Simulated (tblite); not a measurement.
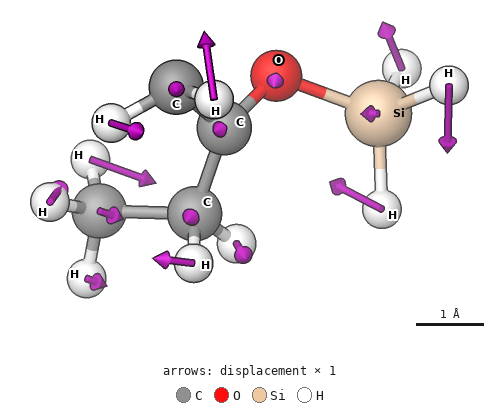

A relaxation of C4H10OSi (charge −1, multiplicity 2). The starting structure is drawn; purple arrows show the displacements, at their true length. The two geometries are superimposed by the best rigid fit.

Style: ball-and-stick. Shown from a free direction.

Level of theory: GFN2-xTB geometry optimisation, gas phase (tblite). 

Which element moves most?

Answer. Hydrogen: up to 1.32 Å, against 0.51 Å for carbon.

What happened in the run?

Answer. The energy falls by 121.9 kJ/mol in 173 geometry steps. The largest move after the best rigid fit is that of an H atom, 1.32 Å. By element the largest moves are H 1.32 Å, C 0.51 Å, O 0.36 Å, Si 0.34 Å. Among the contacts that change: C–C 1.456 → 1.394 Å, O–Si 1.690 → 1.631 Å, C–H 1.135 → 1.078 Å, H–Si 1.456 → 1.492 Å. Among the angles between lasting bonds that change: C–O–Si 118.4° → 137.7°, H–Si–H 107.7° → 124.6°, O–Si–H 113.4° → 129.8°. Among other motions, groups turn about C–C by about 30°, O–Si by about 25°, C–O by about 20°.

The GFN2-xTB geometry optimisation behind this (16 atoms in its input) took 0.93 s of wall time on one thread of Arm Neoverse V2, with a peak memory of 0.18 GiB. The host was shared with other jobs, which can slow a run.
